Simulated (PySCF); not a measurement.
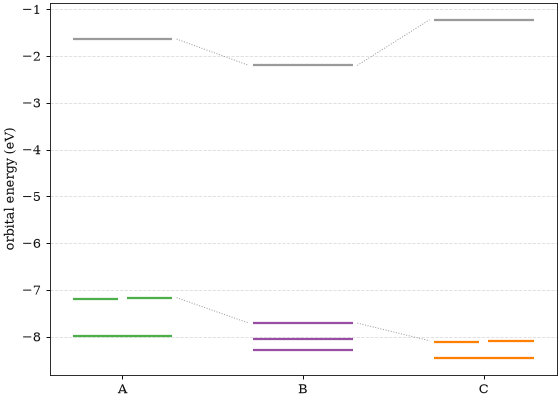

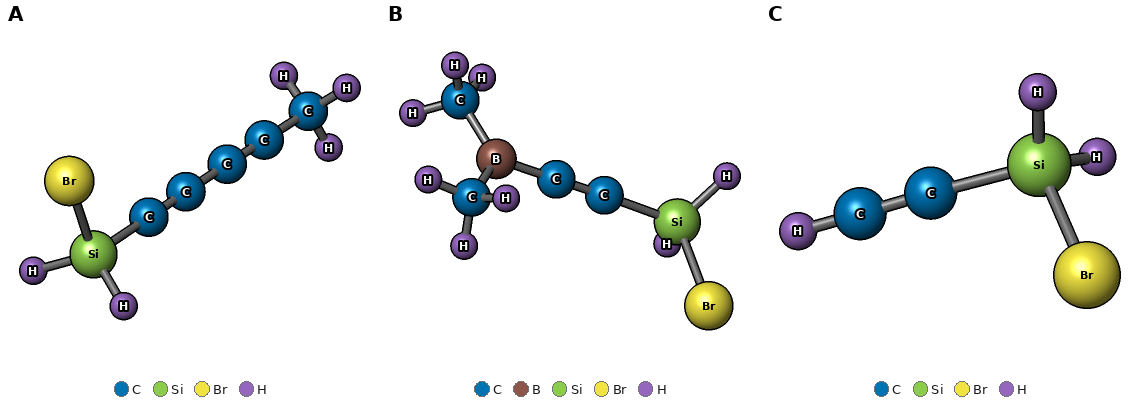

Related molecules: A is C₅H₅BrSi, SMILES CC#CC#C[SiH2]Br; B is C₄H₈BBrSi, SMILES CB(C)C#C[SiH2]Br; C is C₂H₃BrSi, SMILES C#C[SiH2]Br. Frontier orbital energies, B3LYP/def2-SVPD in PySCF 2.14.0, at a GFN2-xTB geometry (no frequency check); drawn are at most three filled levels and, in grey, the LUMO with any level within 0.03 eV of it; dotted lines join the HOMOs and the LUMOs.

Question: What does the change do to the frontier levels?

Answer: From A to B the HOMO falls by 0.54 eV and the LUMO falls by 0.56 eV, so the separation goes from 5.53 to 5.51 eV. From A to C the HOMO falls by 0.92 eV and the LUMO rises by 0.41 eV, so the separation goes from 5.53 to 6.86 eV.

Caveats, for all or some of the runs: spin-orbit coupling is left out, and with Br it can shift these levels and split any degenerate set; the tight-binding geometry is rougher than a DFT one and adds to the error.

Cost: 3 timed runs behind this (TDDFT B3LYP/def2-SVPD; inputs of 7 to 15 atoms) needed 23 to 87 s of wall time each, on one thread of Arm Neoverse N1. The hosts were shared with other jobs.
